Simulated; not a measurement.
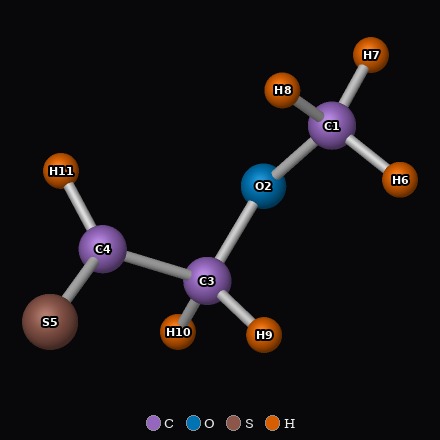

The system is C₃H₆OS (SMILES COCC=S) with the probe K+; the picture shows it without the atoms that are moved over the map. The probe is moved over a plane parallel to the molecule's main plane, 4.59 Å above it. The first coordinate is: x of the probe's K atom; the second: y of the probe's K atom. Nothing is relaxed (molecule and probe rigid). The scan uses a 21 × 17 grid. Energies: meV, counted from the lowest grid point. Computed with RHF/def2-SVP.

Range: x of the probe's K atom from −4.10 to 4.10 Å; y of the probe's K atom from −3.28 to 3.28 Å.

What landscape does the calculation give?

Answer. The lowest grid point is at x of the probe's K atom = −4.10 Å, y of the probe's K atom = −0.82 Å. It lies on the edge of the grid, but the force there points inwards, so the minimum lies inside the range. A higher local minimum lies near x of the probe's K atom = 2.05 Å, y of the probe's K atom = 1.23 Å (90 meV above the lowest at that grid point). The highest grid point, x of the probe's K atom = 3.69 Å, y of the probe's K atom = −3.28 Å, lies 239 meV above the lowest.

| y of the probe's K atom ↓, x of the probe's K atom → | −4.10 | −3.28 | −2.46 | −1.64 | −0.82 | 0.00 | 0.82 | 1.64 | 2.46 | 3.28 | 4.10 |
| --- | --- | --- | --- | --- | --- | --- | --- | --- | --- | --- | --- |
| 3.28 | 135 | 144 | 157 | 168 | 170 | 162 | 146 | 133 | 128 | 134 | 145 |
| 2.46 | 110 | 121 | 140 | 157 | 163 | 151 | 128 | 110 | 108 | 119 | 137 |
| 1.64 | 77 | 89 | 115 | 145 | 159 | 144 | 115 | 94 | 94 | 112 | 136 |
| 0.82 | 41 | 53 | 88 | 133 | 160 | 150 | 118 | 97 | 99 | 120 | 146 |
| 0.00 | 11 | 23 | 64 | 120 | 162 | 165 | 141 | 123 | 126 | 144 | 166 |
| −0.82 | 0 | 10 | 51 | 111 | 162 | 180 | 172 | 162 | 165 | 177 | 191 |
| −1.64 | 11 | 19 | 56 | 111 | 162 | 191 | 198 | 198 | 201 | 207 | 214 |
| −2.46 | 39 | 46 | 77 | 123 | 168 | 199 | 214 | 221 | 225 | 228 | 230 |
| −3.28 | 72 | 81 | 105 | 140 | 176 | 204 | 221 | 231 | 236 | 239 | 239 |

The table holds every second grid line.

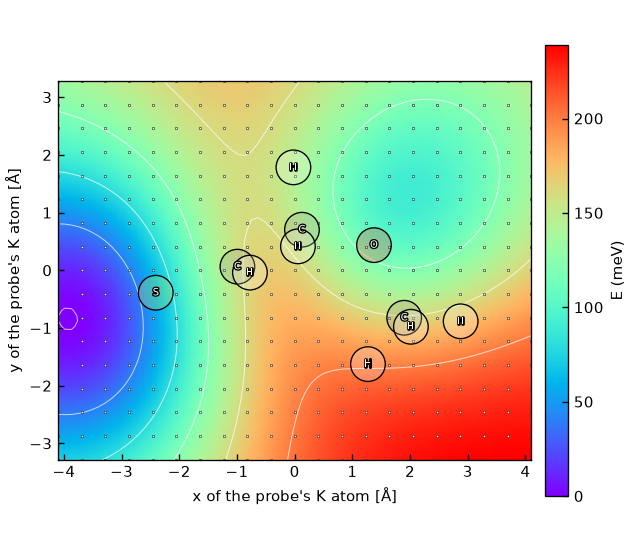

In the figure: a smooth colour map with a few white contour lines, dots at the grid points, labelled circles for the molecule's atoms, projected on the plane. Between grid points the surface is interpolated.

Each point was launched as `dft run input.yaml --threads 1 --pin off --max-ram 2560MiB --backend cpu --events-out ev --progress --plain --runs-dir out`. Time for the 357 points that were run: 40 min on 1 thread of Arm Neoverse N1, on a shared host.
